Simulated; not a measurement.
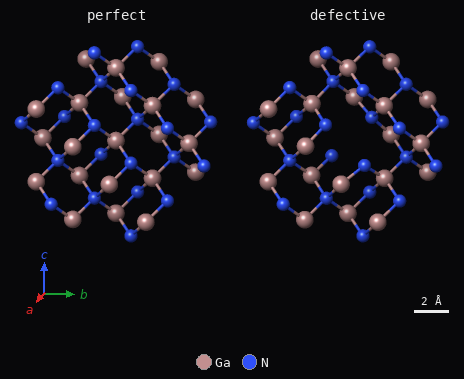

Left: perfect GaN. Right: the same region with one point defect, after relaxing the atoms in a supercell of 64 sites. A ball-and-stick model of the atoms within 6.0 Å of one point, in a slice 4.2 Å thick across the line of sight, seen slightly off an axis.

Method: DFT, PBEsol, PAW, plane waves. Set-up: plane-wave cutoff 420 eV; k-point mesh 1 × 1 × 1; mesh shifted by (0.25, 0.25, 0.25); collinear spin. Fermi-Dirac smearing of 0.01 eV. A uniform background neutralises the charged cell. The axes drawn are those of the host's conventional cell.

**Which defect is it?**

A gallium atom is taken out (a vacancy).

The charge state of the cell is −1.

**How does the lattice respond?**

Around the empty Ga site the host had 4 N at 1.95 Å; after relaxation the nearest atoms are 4 N at 2.03 to 2.14 Å. Of the host's atoms, a nitrogen atom moves furthest from its site, by 0.19 Å. The cell's net moment is 2.00 μB.

Limits of the set-up: the cell is charged, on a uniform background, and energies carry no finite-size correction.

Run time: the PBEsol relaxation behind this (63 atoms in its input) took 8.1 s (wall time) on one NVIDIA GB300 GPU, with 8 threads of Arm Neoverse V2. The machine was shared with other jobs. The program was a development build.
